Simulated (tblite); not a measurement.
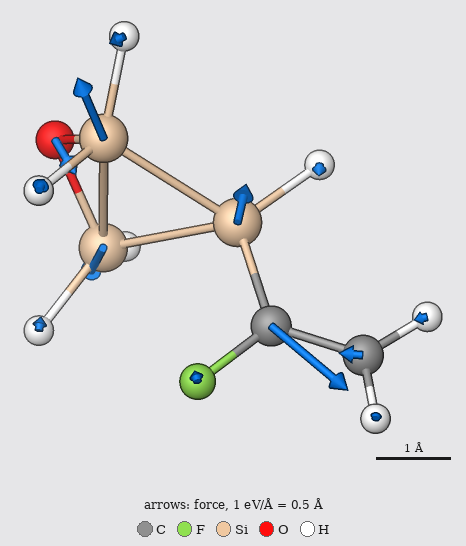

Starting geometry of C2H7FOSi3 with the computed forces as blue arrows. The picture is a ball-and-stick view, seen from a free direction.

Theory: GFN2-xTB geometry optimisation, gas phase in tblite 0.8.0. 

Is this structure relaxed? If not, where do the atoms go?

It isn't relaxed: the largest force vector, on a C atom, is 3.03 eV/Å. The final displacements follow the starting forces only in part (cosine between the two patterns 0.31). The largest moves after the best rigid fit, 0.53 Å, are those of H atoms. Largest moves by element: H 0.53 Å, O 0.53 Å, Si 0.16 Å, C 0.14 Å, F 0.09 Å. Among the contacts that change: Si–Si 2.501 → 2.819 Å, Si–Si 2.262 → 2.353 Å, C–Si 1.806 → 1.894 Å, H–Si 1.490 → 1.461 Å. Bond angles that change, for instance: Si–O–Si 96.5° → 116.0°, C–Si–H 116.5° → 103.4°, Si–Si–Si 66.9° → 73.6°. Among other motions, torsion angles change about O–Si by about 25°, O–Si by about 25°, Si–Si by about 20°. Over 57 geometry steps the energy falls by 0.830 eV.

The GFN2-xTB geometry optimisation behind this (14 atoms in its input) took 0.47 s of wall time on one thread of Arm Neoverse V1, with a peak memory of 0.17 GiB. The host was shared, so the time is rough.
